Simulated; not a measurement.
## Single-point calculation of CaZrN₂

System: CaZrN₂ (4 atoms in the cell).
Method: DFT, HSE06, plane waves, PAW, no spin polarisation (unnamed code).

The structure was built on a prototype by a generator; it need not be a known phase. The geometry comes from this level: r2SCAN. Figures and captions count atoms from 1; the log counts them from 0 in places.

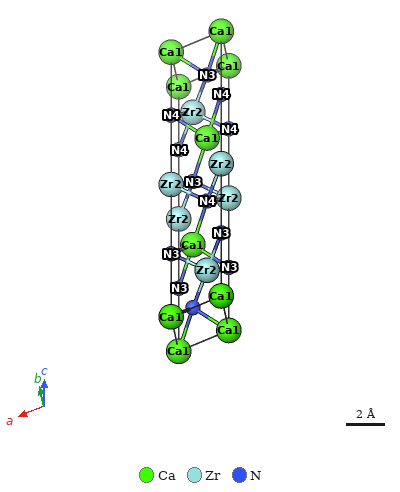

**Figure 1.** The structure (ball-and-stick view of the cell 3 times as large as that of the calculation, set on its symmetry axes, seen at an oblique angle; atoms are numbered from 1 in the order of the input).

### Results in brief

- outcome: converged
- space group (tolerance 0.01 Å): R-3m (166)
- electrons treated: 32
- free energy: −6777.7668 eV
- Fermi energy: 11.374 eV
- gap on the k-point mesh: 1.40 eV
- pressure: −1.61 GPa
- largest force (length of the vector): 0.172 eV/Å
- hardware: 1 × NVIDIA H100 80GB HBM3, 2 threads of AMD EPYC (Zen 3), 264 GiB of memory available, shared host
- wall time: 33 s (CPU time 56 s)
- peak memory: 3.2 GiB

### Notes

Warnings of the run: the exchange loop's threshold is looser than advised for the stress; the SCF threshold is looser than advised for the printed stress.

### The input
```yaml
crystal:
  lattice:
    - [1.6549609067, 0.955492125, 5.5968682549]
    - [-1.6549609067, 0.955492125, 5.5968682549]
    - [0.0, -1.91098425, 5.5968682549]
  atoms:
    - { symbol: Ca, position: [1.0, 0.0, 0.0] }
    - { symbol: Zr, position: [0.5, 0.5, 0.5] }
    - { symbol: "N", position: [0.2382628501, 0.2382628501, 0.2382628501] }
    - { symbol: "N", position: [0.7617371499, 0.7617371499, 0.7617371499] }
kpoints:
  mp_grid: { grid: [6, 6, 6] }
  band_path:
    path:
      - [0.0, 0.0, 0.0]
      - [0.5, 0.5, 0.5]
      - [0.8139033335, 0.1860966665, 0.5]
      - [0.5, -0.1860966665, 0.1860966665]
      - [0.5, 0.0, 0.0]
      - [0.3430483332, -0.3430483332, 0.0]
      - [0.6569516668, 0.0, 0.3430483332]
      - [0.5, 0.0, 0.5]
      - [0.0, 0.5, 0.5]
    npoints: 1
hamiltonian:
  xc: hse06
scf:
  occupations: { method: fixed }
  n_extra_bands: 5
output:
  forces: true
  stress: true
  eigenvalues: true
```

### Log
```
Warning: output.stress: scf.convergence.dr2_threshold = 1e-7 eV (the SCF's general default) is looser than the 4e-10 eV advised for a printed stress (1e-10 eV for each atom of the cell: 4). What an SCF threshold leaves in a stress goes as its square root, and in the free energy as the threshold itself, and one threshold admits the most on a small cell: of the crystals measured, under no hybrid functional and no lock of the moments, on runs that ended without the residual-converged pass, on stresses that held no estimate of that error, the worst erred by over 100 MPa in a component at 1e-7 eV an atom and by under 5 at 1e-10. Set scf.convergence.dr2_threshold to 4e-10 eV or tighter. The threshold is an SCF's pass mark: one that does not reach it within its budget of iterations ends unconverged, or closes short of it on a stop that the run arms, and scf.convergence.dr2_threshold's page says what that costs each kind of run
Warning: output.stress: scf.exx.energy_threshold = 1e-6 eV is looser than the 4e-8 eV advised for a stress under a hybrid functional (1e-8 eV for each atom of the cell: 4). Every SCF of the exchange loop can meet its threshold on dr2 while the loop round them stops early: no threshold on dr2 bounds what that leaves in the stress. Set scf.exx.energy_threshold to 4e-8 eV or tighter. The threshold is the loop's pass mark: a loop that does not reach it within its budget of cycles ends unconverged, and scf.exx.energy_threshold's page has the law
basis.fft_grid_basis auto: the FFT boxes are laid along the combinations [[1, 0, -1], [0, 1, -1], [0, 0, 1]] of the cell's own vectors, 3.310, 3.310 and 5.914 Å long. The dense box has 24×24×40 points. Along the cell's own vectors, as sized, it would have 40×40×40, 2.78 times as many. Of the 12 symmetry operations that the crystal satisfies within crystal.symmetry.tolerance (time reversal apart; of a slab, those that keep its plane) the dense box along the cell's own vectors carries 12, and the one as laid loses 8 of those. basis.fft_grid_basis: typed keeps the cell's own vectors: state it where this run's energies or levels are differenced outside the engine with another run's, or held beside a run that keeps those vectors.
scf.n_extra_bands = 5 over 16 filled bands (N_el = 32.0): the run solves 21 bands
Engine: dft, x86_64-unknown-linux-gnu
Pseudopotentials: kind: paw
Pseudopotential: Ca, paw, valence charge 10, recommended cutoff 420 eV (normal), Ca.paw
Pseudopotential: Zr, paw, valence charge 12, recommended cutoff 420 eV (normal), Zr.paw
Pseudopotential: N, paw, valence charge 5, recommended cutoff 420 eV (normal), N.paw
Functional definition: HSE06
  parameter a = 0.25
  parameter omega = 0.11/bohr
  exchange = pbe_x - a*pbe_x_sr(omega) + a*exact_x_sr(omega)
  correlation = pbe_c
davidson cushion auto → on  (no smearing: the cushion is to keep the highest requested band from converging to the state above it; pin scf.eigensolver.cushion to override)
Crystal: 4 atoms, lattice volume = 53.102 Å³
Basis set: ecut = 420 eV, 1051 PW (Γ), FFT grids on a1−a3, a2−a3, a3, exchange–correlation on 48×48×80 points (8 copies of the dense FFT grid, shifted against one another)
Bands: 21, of which v1, the nominal top of the filled ones, is band 16 counted from 1 (15 counted from 0)
Symmetry: 12 space group operations
Space group: R-3m (ITA 166), of the structure as read, at distance tolerance 3.8e-5 Å
k-points: 32 of 216
Non-local potential: Ca, projectors of the file, l = 0: 3, l = 1: 2, l = 2: 2
Non-local potential: Zr, projectors of the file, l = 0: 3, l = 1: 2, l = 2: 2, l = 3: 2
Non-local potential: N, projectors of the file, l = 0: 2, l = 1: 2, l = 2: 1
PAW form: soft (Blöchl's): semilocal exchange-correlation on the pseudo side does not see the compensation charge
PAW frozen core: Ca, regenerated for the run's functional, and the local potential with it (the file was generated under x = pbe(κ = 0.804, μ = 0.2195149727645171), c = pbe(β = 0.06672455060314922))
PAW frozen core: Zr, regenerated for the run's functional, and the local potential with it (the file was generated under x = pbe(κ = 0.804, μ = 0.2195149727645171), c = pbe(β = 0.06672455060314922))
PAW frozen core: N, regenerated for the run's functional, and the local potential with it (the file was generated under x = pbe(κ = 0.804, μ = 0.2195149727645171), c = pbe(β = 0.06672455060314922))
PAW one-centre angular grid: Ca, 110 points (default); XC on 64 Gauss nodes
PAW one-centre angular grid: Zr, 590 points (default); XC on 64 Gauss nodes
PAW one-centre angular grid: N, 110 points (default); XC on 64 Gauss nodes
Initial density: superposition of atomic densities (neutral atoms: chi_scale 0, normalization atom), corrected by the library's trained network
Initial wavefunctions: pseudopotential atomic-orbital guess
Functional: x = pbe(κ = 0.804, μ = 0.2195149727645171), c = pbe(β = 0.06672455060314922), warm-up for x = pbe(κ = 0.804, μ = 0.2195149727645171) + 0.25 (exact − pbe) at short range (hse, ω = 0.20786987370883472 Å⁻¹), c = pbe(β = 0.06672455060314922); HSE06 as pw.x's `hse` composes it (authors' and Libxc's form: `xc: wpbeh`)
SCF iter   1: F=—  HF=-6774.752999 eV  |F-HF|=—  |Δ(HF+E_count)|=         —  Δρ=1.70e-3  dr2=4.09e-3  ethr=1.77e-3  ⟨swp⟩=8.8  Hψ=3351  notcnv=0
preconditioner: auto → none  [insulator: Δε(μ)=0.460 eV  Ē_g=16.940 eV  n_scr=16 (ndim 8)  ℏωp=27.0 eV  f_vac=0.000]
SCF iter   2: F=—  HF=-6774.753636 eV  |F-HF|=—  |Δ(HF+E_count)|=   6.38e-4  Δρ=1.32e-3  dr2=3.14e-3  ethr=1.28e-5  ⟨swp⟩=5.4  Hψ=2384  notcnv=0  defer=5
iter 3 solved again at ethr=2.35e-7 eV; its pass at ethr=9.80e-6 eV (dr2=7.53e-5 eV) is discarded
SCF iter   3: F=—  HF=-6774.752943 eV  |F-HF|=—  |Δ(HF+E_count)|=   6.93e-4  Δρ=4.99e-4  dr2=7.73e-5  ethr=2.35e-7  ⟨swp⟩=4.1  Hψ=3515  notcnv=0  defer=3
SCF iter   4: F=—  HF=-6774.752976 eV  |F-HF|=—  |Δ(HF+E_count)|=   3.31e-5  Δρ=2.61e-4  dr2=3.43e-5  ethr=2.35e-7  ⟨swp⟩=3.1  Hψ=1842  notcnv=0
SCF iter   5: F=-6774.752975 eV  HF=-6774.752974 eV  |F-HF|=1.04e-6  |Δ(HF+E_count)|=   1.91e-6  Δρ=6.24e-5  dr2=9.19e-7  ethr=1.07e-7  ⟨swp⟩=3.2  Hψ=1750  notcnv=0  defer=1
SCF 1 stopped early in 5 iterations: F = -6774.752975 eV  dr2 = 9.19e-7
  greatest PAW one-centre occupation: 0.995 electrons in one spin orbital (limit 2), on the Ca atom at site 0 (counted from 0), in its partial waves of l = 0
Initial density: handed on by an earlier stage of this run
Initial wavefunctions: those handed on with the density
Functional: x = pbe(κ = 0.804, μ = 0.2195149727645171) + 0.25 (exact − pbe) at short range (hse, ω = 0.20786987370883472 Å⁻¹), c = pbe(β = 0.06672455060314922); HSE06 as pw.x's `hse` composes it (authors' and Libxc's form: `xc: wpbeh`)
Exchange kernel: α = 0.2500, screened, ω = 0.2079 Å⁻¹, Wigner–Seitz truncation, v(0) = 1045.2954 eV·Å³, q-mesh 6×6×6, nearest image of the exchange supercell L = 19.86 Å, pair-density grid 20×20×40, without the augmentation charges, whose exchange is taken in its separable form by FFT convolution over the k-point mesh (the finest that the files' search goes to), smooth part of the exact exchange by density-matrix convolution in up to 4.30 GiB of GPU memory as planned if the GPU has room (build and FFT work areas not counted)
Frozen-core exchange: fock
SCF iter   1: F=—  HF=-6777.782515 eV  |F-HF|=—  |Δ(HF+E_count)|=         —  Δρ=1.08e-2  dr2=1.08e-1  ethr=2.87e-8  ⟨swp⟩=10.5  Hψ=4959  notcnv=0
preconditioner: auto → none  [insulator: Δε(μ)=1.528 eV  Ē_g=15.428 eV  n_scr=16 (ndim 8)  ℏωp=23.9 eV  f_vac=0.000]
SCF iter   2: F=—  HF=-6777.759660 eV  |F-HF|=—  |Δ(HF+E_count)|=   2.29e-2  Δρ=9.34e-3  dr2=4.93e-2  ethr=2.87e-8  ⟨swp⟩=8.4  Hψ=4499  notcnv=0
SCF iter   3: F=—  HF=-6777.749561 eV  |F-HF|=—  |Δ(HF+E_count)|=   1.01e-2  Δρ=2.57e-3  dr2=4.90e-3  ethr=2.87e-8  ⟨swp⟩=7.6  Hψ=3906  notcnv=0
SCF iter   4: F=—  HF=-6777.767363 eV  |F-HF|=—  |Δ(HF+E_count)|=   1.78e-2  Δρ=1.86e-3  dr2=2.72e-3  ethr=2.87e-8  ⟨swp⟩=8.0  Hψ=3739  notcnv=0  defer=9
SCF iter   5: F=—  HF=-6777.766585 eV  |F-HF|=—  |Δ(HF+E_count)|=   7.78e-4  Δρ=3.86e-4  dr2=9.66e-5  ethr=2.87e-8  ⟨swp⟩=5.4  Hψ=2983  notcnv=0
SCF iter   6: F=—  HF=-6777.766864 eV  |F-HF|=—  |Δ(HF+E_count)|=   2.79e-4  Δρ=2.48e-4  dr2=3.93e-5  ethr=2.87e-8  ⟨swp⟩=6.0  Hψ=2795  notcnv=0  defer=4
SCF iter   7: F=-6777.766853 eV  HF=-6777.766853 eV  |F-HF|=1.22e-7  |Δ(HF+E_count)|=   1.09e-5  Δρ=3.42e-5  dr2=1.25e-6  ethr=2.87e-8  ⟨swp⟩=4.1  Hψ=1916  notcnv=0  defer=2
SCF 2 stopped early in 7 iterations: F = -6777.766853 eV  dr2 = 1.25e-6
  Residual-converged pass: ⟨swp⟩=3.7  Hψ=1898  notcnv=0  max |occ|·‖R‖ = 6.6e-6 eV (tolerance 6.7e-6 eV)  dr2=1.25e-6  dr2_onsite=8.57e-8  max |Δocc| = 0.0e0
  greatest PAW one-centre occupation: 0.996 electrons in one spin orbital (limit 2), on the Ca atom at site 0 (counted from 0), in its partial waves of l = 0
hybrid outer 1: dexx = +2.114e-2 eV, tail = 2.48e-5 eV
Exchange kernel: α = 0.2500, screened, ω = 0.2079 Å⁻¹, Wigner–Seitz truncation, v(0) = 1045.2954 eV·Å³, q-mesh 6×6×6, nearest image of the exchange supercell L = 19.86 Å, pair-density grid 20×20×40, without the augmentation charges, whose exchange is taken in its separable form by FFT convolution over the k-point mesh (the finest that the files' search goes to), smooth part of the exact exchange by density-matrix convolution in up to 4.30 GiB of GPU memory as planned if the GPU has room (build and FFT work areas not counted)
Frozen-core exchange: fock
SCF iter   1: F=—  HF=-6777.766825 eV  |F-HF|=—  |Δ(HF+E_count)|=         —  Δρ=6.17e-5  dr2=2.19e-6  ethr=3.88e-7  ⟨swp⟩=5.0  Hψ=1879  notcnv=0
preconditioner: auto → none  [insulator: Δε(μ)=1.399 eV  Ē_g=15.336 eV  n_scr=16 (ndim 8)  ℏωp=23.9 eV  f_vac=0.000]
SCF iter   2: F=—  HF=-6777.766824 eV  |F-HF|=—  |Δ(HF+E_count)|=   4.93e-7  Δρ=1.75e-5  dr2=1.23e-7  ethr=6.54e-9  ⟨swp⟩=4.3  Hψ=1987  notcnv=0  defer=1
SCF iter   3: F=—  HF=-6777.766825 eV  |F-HF|=—  |Δ(HF+E_count)|=   3.13e-7  Δρ=8.18e-6  dr2=2.50e-8  ethr=3.05e-10  ⟨swp⟩=6.3  Hψ=2314  notcnv=0  defer=41
SCF iter   4: F=—  HF=-6777.766825 eV  |F-HF|=—  |Δ(HF+E_count)|=   5.95e-9  Δρ=2.32e-6  dr2=1.49e-9  ethr=7.50e-11  ⟨swp⟩=4.1  Hψ=1836  notcnv=0  defer=1
SCF iter   5: F=-6777.766825 eV  HF=-6777.766825 eV  |F-HF|=1.13e-9  |Δ(HF+E_count)|=   8.61e-9  Δρ=1.05e-6  dr2=1.29e-9  ethr=2.85e-12  ⟨swp⟩=7.1  Hψ=2428  notcnv=0  defer=62
SCF 3 converged in 5 iterations: F = -6777.766825 eV  dr2 = 1.29e-9
  Residual-converged pass: ⟨swp⟩=2.7  Hψ=1375  notcnv=0  max |occ|·‖R‖ = 6.3e-7 eV (tolerance 6.3e-7 eV)  dr2=1.29e-9  dr2_onsite=2.61e-11  max |Δocc| = 0.0e0
```

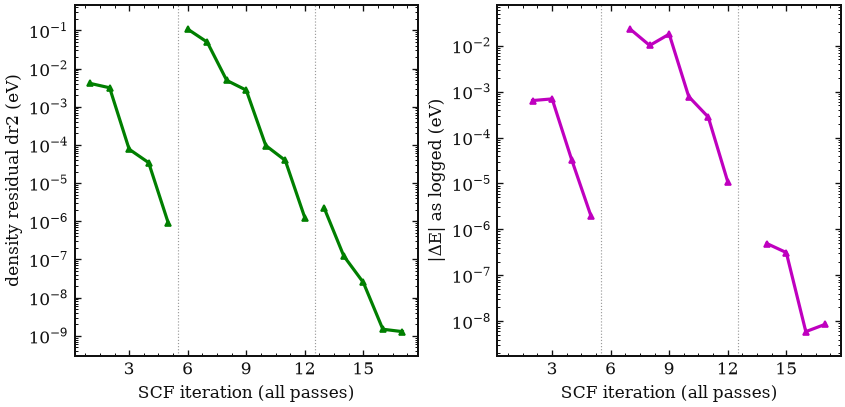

**Figure 2.** Convergence of the self-consistent field: density residual dr2 and size of the energy change against the SCF iteration. The run starts with a semilocal functional; after that each stretch between dotted lines is one SCF of the hybrid functional between two exact rebuilds of the exchange operator by the outer loop. Early passes are stopped at a loose threshold. The passes take 5, 7 and 5 iterations.

```
hybrid outer 2: dexx = +5.226e-7 eV, tail = 9.83e-9 eV, Δε = 2.28e-3 eV (about 4.72e-5 eV left of the loop's levels), ΔF = 4.31e-3 eV/Å (tail 3.90e-4)
the search or the solves at the SCF's close seem to have found levels that the self-consistency loop had missed (the run counts 2). By its estimate they hold under 1e-12 electrons; where the run keeps them, the occupations were computed again with them
NSCF: frozen V_eff on 9 k-points, pencils in batches of 32, up to order 96
hybrid SCF converged: 2 outer / 12 inner (+5 warm-up), last move |dexx| = 5.23e-7 eV, tail = 9.83e-9 eV
Stability not checked: this state was not tested for a lower state beside it, because the functional holds exact exchange (a hybrid, or Hartree-Fock), whose exchange loop this test does not read (fock_operator; see scf.lower_state_search)
Free energy (F): -6777.766825 eV
Frozen-core exchange: fock
Harris-Foulkes:  -6777.766825 eV  (|F-HF|=1.13e-9)
Internal energy: -6777.766825 eV  (E = F + TS)
E sigma→0 (E₀):  -6777.766825 eV
Fermi energy:    11.374402 eV
--- Per-component energies (eV) ---
  E_band       = -204.107520
  E_kinetic    = 876.030296
  E_local      = -1471.413550  (includes V_loc(G=0)·N_el)
  E_nonlocal   = 227.303664
  E_hartree    = 461.064722
  E_xc         = -339.456299
  E_vxc        = -413.870010  (∫ρ·V_xc dr)
  E_exx        = -87.278603  (= α·E_x^exact, valence–valence)
  E_paw        = -4064.062098  (= ΣΔE_a)
  E_vpaw       = -169.729984  (= ΣTr[D̂ρ^β])
  E_aug_tail   = 0.000197  (compensation charges beyond the density's cutoff)
  E_ewald      = -2379.364536
  E_core_change = -0.590618  (= ΣΔE_core)
  E_smearing   = -0.000000  (= −TS)
  E_closure    = -0.000000  (closes the sum)
  Σ components = -6777.766825   (vs F -6777.766825, Δ=0.00e0)
--- Forces (eV/Å), atoms counted from 1 ---
  atom   1  Ca    -0.00000000    -0.00000000     0.00000000
  atom   2  Zr    -0.00000000     0.00000000     0.00000000
  atom   3  N      0.00000000     0.00000000    -0.17215929
  atom   4  N      0.00000000    -0.00000000     0.17215929
  max |Σ_I F_I| component: 4.63e-18 eV/Å
--- Stress (GPa, compression-positive) ---
       -1.749404       0.000000       0.000000
        0.000000      -1.749404      -0.000000
        0.000000      -0.000000      -1.322238
  P = ⅓ Tr σ = -1.6070 GPa (-16.070 kbar)
--- Band table (eV; the first three rows and the last of 32) ---
  k-point 0: bands = ["-39.9187", "-30.5004", "-16.8005", "-16.2430", "-16.2430", "-10.2242", "-9.8540", "-9.8540", "-3.6886", "-1.5420", "6.3584", "8.1577", "8.1577", "11.0935", "11.3744", "11.3744", "15.1593", "15.1593", "15.5627", "17.1146", "17.8755"]
  k-point 1: bands = ["-39.8988", "-30.4786", "-16.7477", "-16.4605", "-16.2860", "-10.1831", "-10.0470", "-9.8903", "-3.2345", "-1.8435", "6.9288", "8.1687", "8.4131", "9.7242", "10.7830", "10.8651", "14.9703", "16.0687", "16.2845", "17.4012", "17.9362"]
  k-point 2: bands = ["-39.8586", "-30.4346", "-16.8736", "-16.6355", "-16.3704", "-10.4100", "-10.0894", "-9.9620", "-2.6036", "-2.1126", "7.4879", "7.8847", "8.7012", "8.7445", "10.1707", "10.2188", "14.6116", "16.5077", "17.2760", "17.4056", "19.1183"]
  k-point 31: bands = ["-39.9186", "-30.5014", "-16.7820", "-16.2430", "-16.2430", "-10.3099", "-9.8544", "-9.8544", "-3.1081", "-2.1687", "7.6653", "8.3951", "8.3951", "9.0632", "10.7866", "10.7866", "15.4880", "15.4880", "16.1616", "16.6331", "18.5836"]
```

### File bands.tsv
```
# k_distance	band_0	band_1	band_2	band_3	band_4	band_5	band_6	band_7	band_8	band_9	band_10	band_11	band_12	band_13	band_14	band_15	band_16	band_17	band_18	band_19	band_20
# fermi_ev = 11.374402
# lock_threshold_ev = 1e-6
# [0, 0, 0] at k_distance = 0.000000
# [0.5, 0.5, 0.5] at k_distance = 0.561313
# [0.8139033335, 0.1860966665, 0.5] at k_distance = 1.753071
# [0.5, -0.1860966665, 0.1860966665] at k_distance = 2.148490
# [0.5, 0, 0] at k_distance = 2.855021
# [0.3430483332, -0.3430483332, 0] at k_distance = 3.533324
# [0.6569516668, 0, 0.3430483332] at k_distance = 3.912946
# [0.5, 0, 0.5] at k_distance = 4.508825
# [0, 0.5, 0.5] at k_distance = 6.407114
# levels_relative_to = fermi_ev
# free_energy_ev = -6777.766825
# largest_residual_norms_ev = 4.313e-4 3.766e-4 1.819e-4 1.963e-4 2.106e-4 2.998e-4 3.069e-4 3.429e-4 5.829e-4 1.768e-4 9.143e-4 3.852e-3 2.907e-3 2.655e-3 2.587e-3 2.364e-3 9.433e-4 2.361e-3 1.633e-3 2.064e-3 2.031e-3
0.000000	-51.293112	-41.874830	-28.174949	-27.617437	-27.617437	-21.598633	-21.228423	-21.228423	-15.063048	-12.916399	-5.016006	-3.216668	-3.216668	-0.280903	0.000000	0.000000	3.784946	3.784946	4.188277	5.740187	6.501130
0.561313	-51.293029	-41.875759	-28.156434	-27.617446	-27.617446	-21.684325	-21.228787	-21.228787	-14.482525	-13.543141	-3.709152	-2.979300	-2.979300	-2.311190	-0.587801	-0.587801	4.113589	4.113589	4.787199	5.258671	7.209234
1.753071	-51.203217	-41.776082	-28.232486	-28.132380	-27.936501	-21.750811	-21.671137	-21.377199	-13.649688	-13.556877	-3.702088	-3.417913	-3.035445	-2.201613	-2.143792	-1.663133	3.874284	4.997483	5.739576	7.272457	7.946397
2.148490	-51.203217	-41.776082	-28.232486	-28.132380	-27.936501	-21.750811	-21.671137	-21.377199	-13.649688	-13.556877	-3.702088	-3.417913	-3.035445	-2.201613	-2.143792	-1.663133	3.874284	4.997483	5.739576	7.272457	7.946397
2.855021	-51.212822	-41.786785	-28.440827	-27.955114	-27.786318	-21.955334	-21.414224	-21.371754	-14.021799	-13.267686	-4.377075	-2.990961	-2.624278	-2.612609	-1.834966	-1.191086	3.169740	4.553882	6.327145	6.469725	8.865254
3.533324	-51.202844	-41.775669	-28.211831	-28.157416	-27.935613	-21.732877	-21.694062	-21.376731	-13.650330	-13.549072	-3.741423	-3.293255	-3.130250	-2.217970	-2.135782	-1.671472	3.948341	5.356792	5.402004	7.164602	7.973193
3.912946	-51.202844	-41.775669	-28.211831	-28.157416	-27.935613	-21.732877	-21.694062	-21.376731	-13.650330	-13.549072	-3.741423	-3.293255	-3.130250	-2.217970	-2.135782	-1.671472	3.948341	5.356792	5.402004	7.164602	7.973193
4.508825	-51.212814	-41.786599	-28.446027	-27.961005	-27.786837	-21.928669	-21.392405	-21.368648	-14.353997	-12.906698	-5.120694	-2.939647	-2.810105	-2.484217	-0.759983	-0.735176	1.399183	6.348892	6.364597	7.185040	7.916271
6.407114	-51.212814	-41.786599	-28.446027	-27.961005	-27.786837	-21.928669	-21.392405	-21.368648	-14.353997	-12.906698	-5.120694	-2.939647	-2.810105	-2.484217	-0.759983	-0.735176	1.399183	6.348892	6.364597	7.185040	7.916271
```

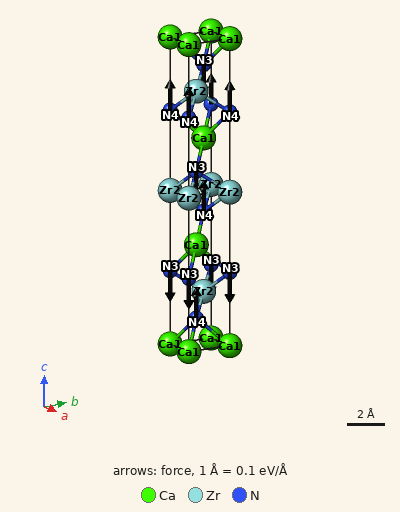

**Figure 3.** Forces on the atoms as black arrows (ball-and-stick view of the cell 3 times as large as that of the calculation, set on its symmetry axes, seen slightly off an axis; atoms are numbered from 1 in the order of the input). The largest act on N3, N4 (0.17 eV/Å). The geometry is not a stationary point of this energy.
